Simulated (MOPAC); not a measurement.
# PM6-D3 run of Si2H3Cl2OF (SMILES O[SiH2][Si](F)(Cl)Cl)

What is the vertical ionisation energy of Si2H3Cl2OF at PM6-D3? 

The calculation is run with MOPAC 23.2.5.

6 further runs of the same task are left out: 6 set aside as unsound or not needed.

### Step 1. The molecule

Si2H3Cl2OF has 9 atoms, charge 0, and is taken as a singlet. As SMILES, `O[SiH2][Si](F)(Cl)Cl`. The shape was relaxed beforehand at PM6-D3. This is one conformer, not always the lowest.

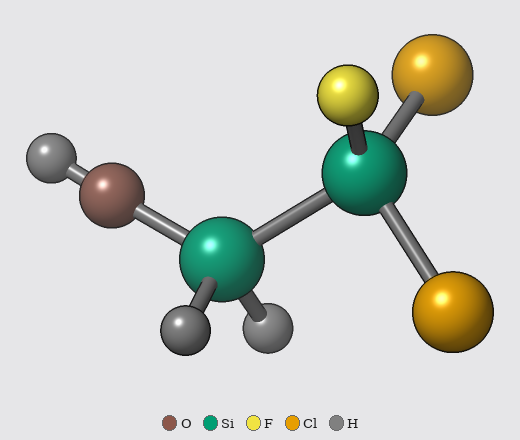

The structure, seen from a chosen angle (oxygen brown, silicon teal, fluorine yellow, chlorine amber, hydrogen grey).

### Step 2. Vibrational wavenumbers at PM6-D3

calc.mop reads:

```
PM6-D3 FORCE THERMO(200,600,200) AUX(PRECISION=6) T=10M THREADS=1
job Cl2FH3OSi2

O      1.204154 +1    -1.145724 +1     1.003952 +1
Si     0.105490 +1    -0.689805 +1    -0.068122 +1
Si    -0.458700 +1     1.273033 +1    -0.276152 +1
F      0.677791 +1     2.222737 +1    -0.791270 +1
Cl    -1.740902 +1     0.962117 +1    -1.835562 +1
Cl    -1.198170 +1     2.105590 +1     1.421328 +1
H      1.819955 +1    -1.378501 +1     1.606918 +1
H      0.557510 +1    -1.174460 +1    -1.384168 +1
H     -1.183158 +1    -1.300956 +1     0.322247 +1
```

On the command line:

```console
mopac calc.mop
```

calc.out:

```text
MOPAC v23.2.5
PM6-D3 CALCULATION RESULTS
[...]
           Empirical Formula: H3 O Si2 F Cl2  =     9 atoms
      MOLECULAR POINT GROUP   :   C1
[...]
 DIPOLE           X         Y         Z       TOTAL
 POINT-CHG.    -1.392    -2.317    -0.533     2.756
 HYBRID        -0.701     1.007     0.219     1.246
 SUM           -2.094    -1.311    -0.314     2.490
          GRADIENT NORM =   0.00977
[...]
          ZERO POINT ENERGY      20.729 KCAL/MOL
[...]
 FREQUENCY            65.29         O 1 -- Si2         +25.5% (265.1%)      0.1%
[...]
 FREQUENCY            75.21         O 1 -- Si2         +26.6% (322.4%)      0.2%
[...]
 FREQUENCY           886.87         O 1 -- Si2         +28.9% ( 67.2%)    100.0%
[...]
 FREQUENCY          2116.48         Si2 -- H 9         +64.3% ( 80.3%)     98.5%
[...]
 FREQUENCY          2133.61         Si2 -- H 8         +64.1% ( 80.5%)     99.2%
[...]
 FREQUENCY          2389.21         O 1 -- H 7         +99.6% ( 99.9%)    100.0%
[...]
   TEMP. (K)   PARTITION FUNCTION   H.O.F.    ENTHALPY  HEAT CAPACITY ENTROPY
                                   KCAL/MOL   CAL/MOLE    CAL/K/MOL  CAL/K/MOL
 298.00  VIB.     0.6240D+03                  4085.1088    24.3062    26.4985
         ROT.     0.6269D+06                   888.2803     2.9808    29.5071
         INT.     0.3912D+09                  4973.3891    27.2870    56.0056
         TRA.     0.2051D+28                  1480.4672     4.9680    41.2103
         TOT.                     -258.145    6453.8562    32.2550    97.2159
 200.00  VIB.     0.5948D+02                  1970.2494    18.4745    17.9703
         ROT.     0.3447D+06                   596.1613     2.9808    28.3185
[...]
           FORCE CONSTANT IN CARTESIAN COORDINATES (Millidynes/A)
    ATOM   CHEMICAL       X               Y               Z
   NUMBER   SYMBOL  FORCE CONSTANT  FORCE CONSTANT  FORCE CONSTANT
      1       O        5.970151        0.692512        0.657396
      2      Si        6.259526        3.540543        4.230681
      3      Si        2.828526        3.979005        4.172817
      4       F        0.297149        1.161241        2.479337
      5      Cl        1.903813        0.537418        0.153049
      6      Cl        0.189794        0.889925        1.589951
      7       H        3.251849        0.197281        0.180406
      8       H        0.500449        0.944424        1.679371
      9       H        0.496163        0.634887        1.974464
[...]
 * JOB ENDED NORMALLY *
[...]
```

It took 0.46 s on 1 thread of Arm Neoverse V2, shared host.

### Step 3. The doublet cation: a single-point energy at PM6-D3

input.mop reads:

```
PM6-D3 CHARGE=1 UHF DOUBLET DISP 1SCF AUX(PRECISION=6) T=10M THREADS=1
Cl2FH3OSi2

O 1.204154 1 -1.145724 1 1.003952 1
Si 0.105490 1 -0.689805 1 -0.068122 1
Si -0.458700 1 1.273033 1 -0.276152 1
F 0.677791 1 2.222737 1 -0.791270 1
Cl -1.740902 1 0.962117 1 -1.835562 1
Cl -1.198170 1 2.105590 1 1.421328 1
H 1.819955 1 -1.378501 1 1.606918 1
H 0.557510 1 -1.174460 1 -1.384168 1
H -1.183158 1 -1.300956 1 0.322247 1
```

On the command line:

```console
mopac input.mop
```

input.out:

```text
MOPAC v23.2.5
PM6-D3 CALCULATION RESULTS
[...]
           Empirical Formula: H3 O Si2 F Cl2  =     9 atoms
      MOLECULAR POINT GROUP   :   C1
[...]
     SCF FIELD WAS ACHIEVED
[...]
                              SUM =        -49.57576 KCAL/MOL = FINAL HEAT OF FORMATION
          TOTAL ENERGY            =      -1455.82799 EV
          ELECTRONIC ENERGY       =      -4081.04028 EV
          CORE-CORE REPULSION     =       2625.21229 EV
          COSMO AREA              =        153.67 SQUARE ANGSTROMS
          COSMO VOLUME            =        152.53 CUBIC ANGSTROMS
          IONIZATION POTENTIAL    =         14.347552 EV
          ALPHA SOMO LUMO (EV)    =        -14.348 -6.054
          BETA  SOMO LUMO (EV)    =        -15.443 -8.921
          NO. OF ALPHA ELECTRONS  =         19
          NO. OF BETA  ELECTRONS  =         18
          MOLECULAR WEIGHT        =        165.0985         POINT GROUP:  C1
[...]
                             CARTESIAN COORDINATES
   1    O        1.204154000    -1.145724000     1.003952000
   2   Si        0.105490000    -0.689805000    -0.068122000
   3   Si       -0.458700000     1.273033000    -0.276152000
   4    F        0.677791000     2.222737000    -0.791270000
   5   Cl       -1.740902000     0.962117000    -1.835562000
   6   Cl       -1.198170000     2.105590000     1.421328000
   7    H        1.819955000    -1.378501000     1.606918000
   8    H        0.557510000    -1.174460000    -1.384168000
   9    H       -1.183158000    -1.300956000     0.322247000
           Empirical Formula: H3 O Si2 F Cl2  =     9 atoms
      MOLECULAR POINT GROUP   :   C1
[...]
              NET ATOMIC CHARGES AND DIPOLE CONTRIBUTIONS
  ATOM NO.   TYPE          CHARGE      No. of ELECS.   s-Pop       p-Pop       d-Pop
    1          O          -0.534190        6.5342     1.55815     4.97604
    2         Si           0.662375        3.3376     1.11306     1.37390     0.85066
    3         Si           0.829902        3.1701     1.01765     1.11957     1.03288
    4          F          -0.279809        7.2798     1.93006     5.34975
    5         Cl          -0.042535        7.0425     1.99455     5.04494     0.00304
    6         Cl          -0.041036        7.0410     1.99429     5.04407     0.00268
    7          H           0.380328        0.6197     0.61967
    8          H           0.016565        0.9834     0.98343
    9          H           0.008399        0.9916     0.99160
 DIPOLE           X         Y         Z       TOTAL
 POINT-CHG.     0.770    -4.666     0.766     4.791
 HYBRID         0.939     0.676     0.538     1.276
 SUM            1.709    -3.990     1.304     4.533
[...]
                    (S**2)  =    0.755361
[...]
 * JOB ENDED NORMALLY *
[...]
```

Run time: 0.1 s. Hardware: 1 thread of Arm Neoverse V2, shared host.

### Step 4. Outcome

Level: PM6-D3.

| quantity | value |
| --- | --- |
| run 2, PM6-D3: heat of formation | -258.1 kcal/mol |
| run 2, PM6-D3: lowest harmonic wavenumber | 65 cm⁻¹ |
| run 2, PM6-D3: highest harmonic wavenumber | 2389 cm⁻¹ |
| run 2, PM6-D3: zero-point energy | 86.7 kJ/mol |
| doublet cation: total energy | -53.50069 Eh |
| doublet cation: HOMO energy (over α and β) | -14.35 eV |
| doublet cation: LUMO energy (over α and β) | -8.92 eV |
| doublet cation: dispersion energy | -11.21 kJ/mol |
| doublet cation: heat of formation | -49.6 kcal/mol |
| doublet cation: ⟨S²⟩ | 0.755 |
| vertical ionisation energy (to the doublet cation) | 9.044 eV |

The vertical ionisation energy comes to 9.04 eV (873 kJ/mol). All 21 modes (run 2, PM6-D3) are real, so the shape is a minimum at this level.
